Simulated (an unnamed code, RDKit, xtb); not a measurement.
# CH5ClInSi: a search for the lowest isomer, part 2 of 2

Task: start from the formula CH5ClInSi (odd number of electrons), draw up candidate structures, narrow them down in stages, and characterise the one that lies lowest at 298.15 K.

xtb, the unnamed code and PySCF; isolated molecules. The steps go on from the part before.

### 10 Last filter: a higher level

Each finalist gets a single point at CCSD(T)/def2-SVP + MP2/def2-TZVPP - MP2/def2-SVP.

c794d, CCSD(T)/def2-SVP:

The input, input.yaml:

```yaml
crystal:
  periodic: [false, false, false]
  atoms:
    - {symbol: C, position_ang: [-0.069215, -0.616583, -0.093013]}
    - {symbol: Cl, position_ang: [-2.441491, 2.146857, 1.367439]}
    - {symbol: In, position_ang: [-0.099346, 2.698174, 1.609481]}
    - {symbol: Si, position_ang: [1.089399, 0.860039, 0.019871]}
    - {symbol: H, position_ang: [-0.102112, -1.156697, 0.864842]}
    - {symbol: H, position_ang: [-1.089047, -0.273020, -0.321695]}
    - {symbol: H, position_ang: [0.261096, -1.316290, -0.876980]}
    - {symbol: H, position_ang: [2.440145, 0.498003, 0.551975]}
    - {symbol: H, position_ang: [1.267367, 1.538318, -1.303940]}
basis:
  gaussian: {orbitals: def2-SVP}
correlation: {method: ccsd_t, frozen_orbitals: {In: 4, H: 0, Si: 5, C: 1, Cl: 5}}
magnetization: {spin_polarized: true, initial_magnetization: 1}
scf: {omitted_lower_state_checks: [cluster_reference]}
```

Launch:

```console
$ dft run input.yaml --threads 2 --pin off --max-ram 4350MiB --events-out events.jsonl --progress --plain --runs-dir runs
```

Standard output (excerpt; [...] marks lines left out):

```text
Warning: RAYON_NUM_THREADS=2 ignored (pool sized by the plan → 2); use --threads N
Functional definition: HF
  name "HF"
[...]
1072 factors; integrals over basis functions are off by at most 9.8e-4 eV
[...]
mean field -26618.49475085 eV, -978.2116394301 hartree, gradient 1.8e-6 eV, S^2 0.776966; 0 other end points of the search recorded, 0 dependent functions left out
15 core orbitals not correlated: weight in the atoms' cores, before any rotation towards them, 1.000 or more for the frozen orbitals, at most 0.000 for the correlated occupied ones
reference -26618.49475085 eV, -978.2116394301 hartree; 17, 16 occupied and 69, 70 virtual orbitals, 1072 factors
second order -11.97522760 eV of doubles, -0.00000000 eV of singles
cycle   1  -13.04148240 eV  change    -1.1e0 eV  update   9.3e-2
[...]
cycle  11  -13.52802485 eV  change   -3.2e-6 eV  update   2.0e-5
perturbative correction -0.38499878 eV, -0.0141484441 hartree
Total energy: -26632.40777448 eV, -978.7229336177 hartree
Checks for a lower state left out: cluster_reference
```

Wall time 32 s (2 threads of Arm Neoverse V2, shared host); peak memory 0.86 GiB.

### 11 c794d at MP2/def2-TZVPP

input.yaml, as its differences from that of step 10:

```diff
@@ -1 +1,4 @@
+basis:
+  gaussian:
+    orbitals: def2-TZVPP
 crystal:
@@ -12,6 +15,7 @@
     - {symbol: H, position_ang: [1.267367, 1.538318, -1.303940]}
-basis:
-  gaussian: {orbitals: def2-SVP}
-correlation: {method: ccsd_t, frozen_orbitals: {In: 4, H: 0, Si: 5, C: 1, Cl: 5}}
-magnetization: {spin_polarized: true, initial_magnetization: 1}
-scf: {omitted_lower_state_checks: [cluster_reference]}
+magnetization:
+  spin_polarized: true
+  initial_magnetization: 1
+correlation:
+  method: mp2
+  frozen_orbitals: {In: 4, H: 0, Si: 5, C: 1, Cl: 5}
```

Launch:

```console
$ dft run input.yaml --threads 2 --pin off --max-ram 4350MiB --events-out events.jsonl --progress --plain --runs-dir runs
```

Standard output (excerpt; [...] marks lines left out):

```text
Warning: RAYON_NUM_THREADS=2 ignored (pool sized by the plan → 2); use --threads N
[... 2 set-up lines as earlier in the session ...]
[...]
1537 factors; integrals over basis functions are off by at most 9.9e-4 eV
[...]
mean field -26626.93186289 eV, -978.5216975786 hartree, gradient 2.4e-6 eV, S^2 0.780840; 0 other end points of the search recorded, 0 dependent functions left out
15 core orbitals not correlated: weight in the atoms' cores, before any rotation towards them, 1.000 or more for the frozen orbitals, at most 0.000 for the correlated occupied ones
reference -26626.93186289 eV, -978.5216975786 hartree; 17, 16 occupied and 203, 204 virtual orbitals, 1537 factors
second order -20.52631216 eV of doubles, -0.00000000 eV of singles
Total energy: -26647.45817505 eV, -979.2760256374 hartree
```

Wall time 11 s (2 threads of Arm Neoverse V2, shared host); peak memory 0.75 GiB.

### 12 c794b at CCSD(T)/def2-SVP

The input, input.yaml:

```yaml
crystal:
  periodic: [false, false, false]
  atoms:
    - {symbol: C, position_ang: [-0.599033, -0.115892, 0.324802]}
    - {symbol: Cl, position_ang: [4.320216, -1.080555, 3.288554]}
    - {symbol: In, position_ang: [2.577265, 0.294603, 2.364122]}
    - {symbol: Si, position_ang: [0.759870, -1.204944, 1.039698]}
    - {symbol: H, position_ang: [-1.338174, -0.729263, -0.214400]}
    - {symbol: H, position_ang: [-0.183778, 0.619358, -0.380684]}
    - {symbol: H, position_ang: [-1.124205, 0.431930, 1.121570]}
    - {symbol: H, position_ang: [1.489744, -1.941663, -0.040538]}
    - {symbol: H, position_ang: [0.204011, -2.197926, 2.013016]}
basis:
  gaussian: {orbitals: def2-SVP}
total_charge: 0
magnetization: {spin_polarized: true, initial_magnetization: 1}
correlation: {method: ccsd_t, frozen_orbitals: {In: 4, H: 0, Si: 5, C: 1, Cl: 5}}
scf: {omitted_lower_state_checks: [cluster_reference]}
```

Launch:

```console
$ dft run input.yaml --threads 2 --pin off --max-ram 4350MiB --events-out events.jsonl --progress --plain --runs-dir runs
```

Standard output (excerpt; [...] marks lines left out):

```text
Warning: RAYON_NUM_THREADS=2 ignored (pool sized by the plan → 2); use --threads N
[... 2 set-up lines as earlier in the session ...]
[...]
1071 factors; integrals over basis functions are off by at most 1.1e-3 eV
[...]
mean field -26618.49759516 eV, -978.2117439565 hartree, gradient 1.1e-6 eV, S^2 0.774614; 0 other end points of the search recorded, 0 dependent functions left out
15 core orbitals not correlated: weight in the atoms' cores, before any rotation towards them, 1.000 or more for the frozen orbitals, at most 0.000 for the correlated occupied ones
reference -26618.49759516 eV, -978.2117439565 hartree; 17, 16 occupied and 69, 70 virtual orbitals, 1071 factors
second order -11.96178945 eV of doubles, -0.00000000 eV of singles
cycle   1  -13.03140371 eV  change    -1.1e0 eV  update   9.2e-2
[...]
cycle  10  -13.51525692 eV  change    2.9e-5 eV  update   4.1e-5
perturbative correction -0.38227155 eV, -0.0140482205 hartree
Total energy: -26632.39512364 eV, -978.7224687080 hartree
Checks for a lower state left out: cluster_reference
```

Wall time 31 s (2 threads of Arm Neoverse V2, shared host); peak memory 0.86 GiB.

### 13 The ranking

Energies in kcal/mol from c794d; G adds the thermal terms to the CCSD(T)/def2-SVP + MP2/def2-TZVPP - MP2/def2-SVP energy.

```tsv
label	SMILES	spin	PBE0-D3(BJ)/def2-SVP	HF/def2-SVP	MP2/def2-SVP	CCSD(T)/def2-SVP + MP2/def2-TZVPP - MP2/def2-SVP	G	share at equilibrium	T1
c794d	C[SiH2][In][Cl]	doublet	0.0	0.0	0.0	0.0	0.0	73.0 %	0.013
c794b	C[SiH2][In][Cl]	doublet	0.8	-0.1	0.2	0.6	0.6	27.0 %	0.013
c379b	[SiH3][CH2][In][Cl]	doublet	14.5	11.1	9.6	10.6	8.8	< 0.1 %	0.013
```

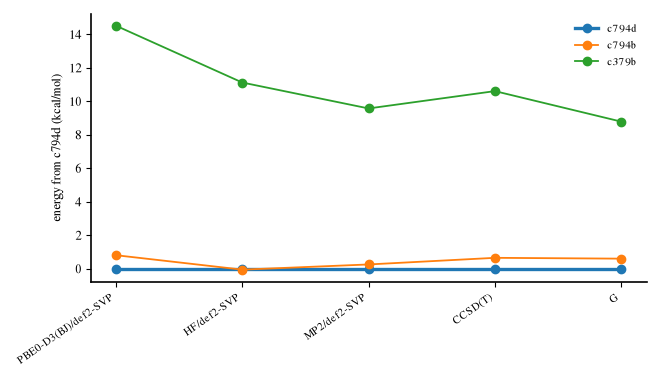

The finalists at each level, measured from c794d.

Lowest found: c794d, `C[SiH2][In][Cl]`, a doublet of point group C1. Bond lengths: Cl2–In3 2.418 Å, C1–Si4 1.880 Å, In3–Si4 2.705 Å, C1–H5 1.100 Å, C1–H6 1.100 Å, C1–H7 1.101 Å, Si4–H8 1.496 Å, Si4–H9 1.498 Å. Some angles: Cl2–In3–Si4 102.2°, C1–Si4–In3 107.3°, C1–Si4–H8 112.8°, C1–Si4–H9 112.1°, In3–Si4–H8 110.6°, In3–Si4–H9 105.3°, Si4–C1–H5 110.6°, Si4–C1–H6 109.8°, Si4–C1–H7 110.9°, H8–Si4–H9 108.5°.

```xyz
9

C    -0.0692   -0.6166   -0.0930
Cl   -2.4415    2.1469    1.3674
In   -0.0993    2.6982    1.6095
Si    1.0894    0.8600    0.0199
H    -0.1021   -1.1567    0.8648
H    -1.0890   -0.2730   -0.3217
H     0.2611   -1.3163   -0.8770
H     2.4401    0.4980    0.5520
H     1.2674    1.5383   -1.3039
```

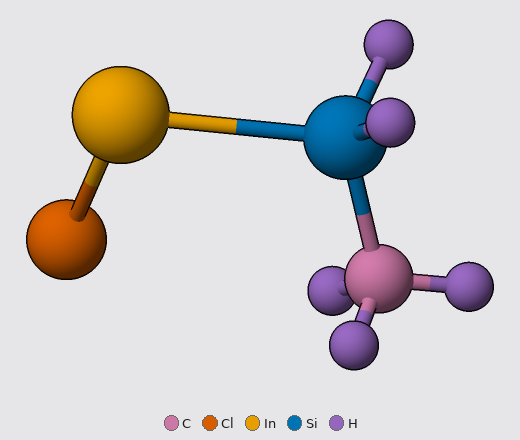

The lowest structure found, seen from a chosen angle (carbon pink, chlorine orange, indium amber, silicon blue, hydrogen purple).

### 14 Density, orbitals and dipole (PBE0/def2-TZVPD)

The input, input.yaml:

```yaml
crystal:
  periodic: [false, false, false]
  atoms:
    - {symbol: C, position_ang: [-0.069215, -0.616583, -0.093013]}
    - {symbol: Cl, position_ang: [-2.441491, 2.146857, 1.367439]}
    - {symbol: In, position_ang: [-0.099346, 2.698174, 1.609481]}
    - {symbol: Si, position_ang: [1.089399, 0.860039, 0.019871]}
    - {symbol: H, position_ang: [-0.102112, -1.156697, 0.864842]}
    - {symbol: H, position_ang: [-1.089047, -0.273020, -0.321695]}
    - {symbol: H, position_ang: [0.261096, -1.316290, -0.876980]}
    - {symbol: H, position_ang: [2.440145, 0.498003, 0.551975]}
    - {symbol: H, position_ang: [1.267367, 1.538318, -1.303940]}
basis:
  gaussian:
    orbitals: def2-TZVPD
magnetization:
  spin_polarized: true
  initial_magnetization: 1
hamiltonian:
  xc: pbe0
output: {forces: true, orbitals: {seedname: orbitals}}
```

Launch:

```console
$ dft run input.yaml --threads 2 --pin off --max-ram 4350MiB --events-out events.jsonl --progress --plain --runs-dir runs
```

Standard output (excerpt; [...] marks lines left out):

```text
Warning: RAYON_NUM_THREADS=2 ignored (pool sized by the plan → 2); use --threads N
[... 2 set-up lines as earlier in the session ...]
[...]
1546 factors; their error is unknown
[...]
mean field -26686.37458482 eV, -980.7061773178 hartree, gradient 5.0e-5 eV, S^2 0.757445; 0 other end points of the search recorded, 0 dependent functions left out
[...]
reference -26686.37463560 eV, -980.7061791839 hartree; 32, 31 occupied and 195, 196 virtual orbitals, 1546 factors
[...]
Atom 4 at    -0.102112    -1.156697     0.864842 Å, force     0.010100     0.128316    -0.243369 eV/Å
Atom 5 at    -1.089047    -0.273020    -0.321695 Å, force     0.262195    -0.110544     0.036563 eV/Å
Atom 6 at     0.261096    -1.316290    -0.876980 Å, force    -0.080306     0.176105     0.192326 eV/Å
Atom 7 at     2.440145     0.498003     0.551975 Å, force    -0.121471     0.040280    -0.038409 eV/Å
Atom 8 at     1.267367     1.538318    -1.303940 Å, force    -0.012150    -0.052425     0.121547 eV/Å
Dipole moment:     0.668546    -0.114748    -0.045480 e Å
```

It took 18 s on 2 threads of Arm Neoverse V2, shared host; peak memory 0.89 GiB.

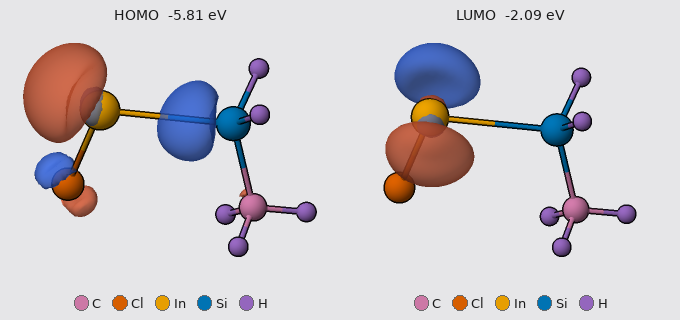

Frontier orbitals of this run (spin up), surfaces at ±0.2 Å^-3/2.

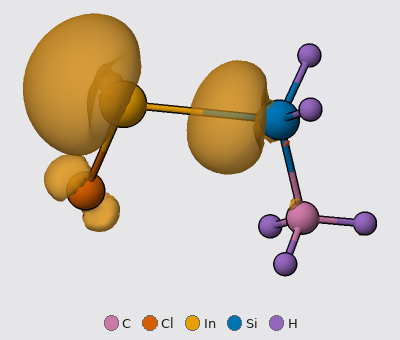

Spin density, surfaces at ±0.03 e/Å³.

### 15 Frequencies after a tight-binding relaxation (GFN2-xTB)

The input, start.xyz:

```xyz
9
c794d
C     -0.069215    -0.616583    -0.093013
Cl    -2.441491     2.146857     1.367439
In    -0.099346     2.698174     1.609481
Si     1.089399     0.860039     0.019871
H     -0.102112    -1.156697     0.864842
H     -1.089047    -0.273020    -0.321695
H      0.261096    -1.316290    -0.876980
H      2.440145     0.498003     0.551975
H      1.267367     1.538318    -1.303940
```

Launch:

```console
$ xtb start.xyz --gfn 2 --ohess tight --uhf 1
```

Standard output (excerpt; [...] marks lines left out):

```text
[...]
         ::                     SUMMARY                     ::
         :::::::::::::::::::::::::::::::::::::::::::::::::::::
         :: total energy             -12.236829240321 Eh    ::
         :: gradient norm              0.000204977644 Eh/a0 ::
         :: HOMO-LUMO gap              3.162174736051 eV    ::
         ::.................................................::
         :: SCC energy               -12.317772326001 Eh    ::
         :: -> isotropic ES            0.031407430016 Eh    ::
         :: -> anisotropic ES          0.002174093105 Eh    ::
         :: -> anisotropic XC          0.004413584891 Eh    ::
         :: -> dispersion             -0.006669519361 Eh    ::
         :: repulsion energy           0.080943085680 Eh    ::
         :: add. restraining           0.000000000000 Eh    ::
         :: total charge              -0.000000000000 e     ::
         :::::::::::::::::::::::::::::::::::::::::::::::::::::
[...]
          | TOTAL ENERGY              -12.236829240337 Eh   |
          | TOTAL ENTHALPY            -12.175878501340 Eh   |
          | TOTAL FREE ENERGY         -12.221295140319 Eh   |
          | GRADIENT NORM               0.000204961211 Eh/α |
[...]
```

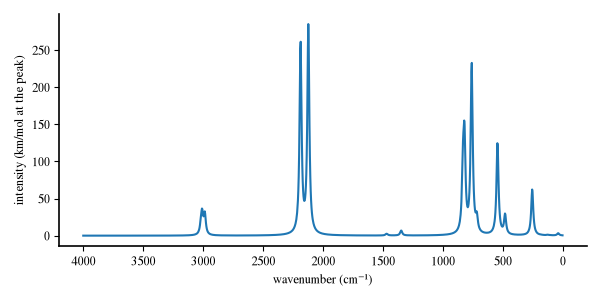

Harmonic infrared spectrum, unscaled, lines broadened by 10 cm⁻¹.

### 16 The cation at the same geometry (PBE0/def2-TZVPD)

input.yaml, as its differences from that of step 14:

```diff
@@ -1 +1,4 @@
+basis:
+  gaussian:
+    orbitals: def2-TZVPD
 crystal:
@@ -12,10 +15,4 @@
     - {symbol: H, position_ang: [1.267367, 1.538318, -1.303940]}
-basis:
-  gaussian:
-    orbitals: def2-TZVPD
-magnetization:
-  spin_polarized: true
-  initial_magnetization: 1
+total_charge: 1
 hamiltonian:
   xc: pbe0
-output: {forces: true, orbitals: {seedname: orbitals}}
```

Launch:

```console
$ dft run input.yaml --threads 2 --pin off --max-ram 4350MiB --events-out events.jsonl --progress --plain --runs-dir runs
```

Standard output (excerpt; [...] marks lines left out):

```text
Warning: RAYON_NUM_THREADS=2 ignored (pool sized by the plan → 2); use --threads N
[... 2 set-up lines as earlier in the session ...]
[...]
1546 factors; their error is unknown
[...]
mean field -26678.79342916 eV, -980.4275749859 hartree, gradient 2.7e-5 eV, S^2 0.000000; 0 other end points of the search recorded, 0 dependent functions left out
reference -26678.79347549 eV, -980.4275766887 hartree; 31, 31 occupied and 196, 196 virtual orbitals, 1546 factors
Total energy: -26678.79347549 eV, -980.4275766887 hartree
```

Wall time 6.3 s (2 threads of Arm Neoverse V2, shared host).

Difference from the parent: 7.58 eV. Only this spin of the product was run; a higher spin can lie lower.

### 17 The anion at the same geometry (PBE0/def2-TZVPD)

input.yaml, as its differences from that of step 16:

```diff
@@ -1,4 +1 @@
-basis:
-  gaussian:
-    orbitals: def2-TZVPD
 crystal:
@@ -15,4 +12,11 @@
     - {symbol: H, position_ang: [1.267367, 1.538318, -1.303940]}
-total_charge: 1
+basis:
+  gaussian:
+    orbitals: def2-TZVPD
+total_charge: -1
+magnetization:
+  spin_polarized: false
 hamiltonian:
-  xc: pbe0
+  xc: {name: PBE0}
+scf:
+  lower_state_search: off
```

Launch:

```console
$ dft run input.yaml --threads 2 --pin off --max-ram 4350MiB --events-out events.jsonl --progress --plain --runs-dir runs
```

Standard output (excerpt; [...] marks lines left out):

```text
Warning: RAYON_NUM_THREADS=2 ignored (pool sized by the plan → 2); use --threads N
[... 2 set-up lines as earlier in the session ...]
[...]
1546 factors; their error is unknown
[...]
mean field -26688.10065390 eV, -980.7696091866 hartree, gradient 1.4e-6 eV, S^2 0.000000; 0 other end points of the search recorded, 0 dependent functions left out
reference -26688.10070177 eV, -980.7696109458 hartree; 32, 32 occupied and 195, 195 virtual orbitals, 1546 factors
Total energy: -26688.10070177 eV, -980.7696109458 hartree
Checks for a lower state left out: stability, starts, cluster_reference, orbital_swaps, neighbouring_geometries, increment
```

Wall time 3.9 s (2 threads of Arm Neoverse V2, shared host).

Parent less the species with the added electron: 1.73 eV.

### 18 The quartet at the same geometry (PBE0/def2-TZVPD)

The input, input.yaml:

```yaml
crystal:
  periodic: [false, false, false]
  atoms:
    - symbol: C
      position_ang: [-0.069215, -0.616583, -0.093013]
    - symbol: Cl
      position_ang: [-2.441491, 2.146857, 1.367439]
    - symbol: In
      position_ang: [-0.099346, 2.698174, 1.609481]
    - symbol: Si
      position_ang: [1.089399, 0.860039, 0.019871]
    - symbol: H
      position_ang: [-0.102112, -1.156697, 0.864842]
    - symbol: H
      position_ang: [-1.089047, -0.273020, -0.321695]
    - symbol: H
      position_ang: [0.261096, -1.316290, -0.876980]
    - symbol: H
      position_ang: [2.440145, 0.498003, 0.551975]
    - symbol: H
      position_ang: [1.267367, 1.538318, -1.303940]
basis:
  gaussian:
    orbitals: def2-TZVPD
hamiltonian:
  xc: {name: PBE0}
magnetization:
  spin_polarized: true
  initial_magnetization: 3
```

Launch:

```console
$ dft run input.yaml --threads 2 --pin off --max-ram 4350MiB --events-out events.jsonl --progress --plain --runs-dir runs
```

Standard output (excerpt; [...] marks lines left out):

```text
Warning: RAYON_NUM_THREADS=2 ignored (pool sized by the plan → 2); use --threads N
[... 2 set-up lines as earlier in the session ...]
[...]
1546 factors; their error is unknown
[...]
mean field -26682.58438702 eV, -980.5668901177 hartree, gradient 2.3e-5 eV, S^2 3.757202; 4 other end points of the search recorded, 0 dependent functions left out
reference -26682.58444065 eV, -980.5668920887 hartree; 33, 30 occupied and 194, 197 virtual orbitals, 1546 factors
Total energy: -26682.58444065 eV, -980.5668920887 hartree
```

Wall time 23 s (2 threads of Arm Neoverse V2, shared host); peak memory 0.9 GiB.

It lies 3.79 eV above the doublet.

### 19 Results

This closing draws on all 2 parts.

```
                                                       quantity                                                                                 value
                                         lowest structure found                                                          C[SiH2][In][Cl], doublet, C1
                                                  next finalist                                    C[SiH2][In][Cl], doublet, 0.6 kcal/mol higher in G
                      share at equilibrium, among the finalists                                                                                73.0 %
                                                         funnel  129 starts, 72 minima at GFN2-xTB, 13 screening runs, 2 rescued, 4 relaxed, 3 ranked
harmonic wavenumbers, lowest and highest (PBE0-D3(BJ)/def2-SVP)                                                                      30 and 3178 cm⁻¹
                            rotational constants, same geometry                                                        0.08897, 0.04836, 0.03237 cm⁻¹
                                dipole moment (PBE0/def2-TZVPD)                                                                                3.27 D
           HOMO energy (highest over α and β) (PBE0/def2-TZVPD)                                                                              -5.81 eV
            LUMO energy (lowest over α and β) (PBE0/def2-TZVPD)                                                                              -3.29 eV
             vertical ionisation energy (to the singlet cation)                                                                               7.58 eV
                                     vertical electron affinity                                                                               1.73 eV
                                  vertical quartet less doublet                                                                              +3.79 eV
```

The search ends on `C[SiH2][In][Cl]`. The next finalist is drawn with the same bonds. At 0.6 kcal/mol the two aren't resolved. PBE0-D3(BJ)/def2-SVP, HF/def2-SVP and MP2/def2-SVP already put its bonding pattern lowest among the structures in one piece. Spin-orbit coupling, which matters for elements this heavy, is left out. 2 minima inside the window were never screened. The search is not exhaustive (a finite list of starts, one conformer a finalist), so a lower isomer can't be ruled out. Patterns outside the rules of the enumeration were met only by chance.
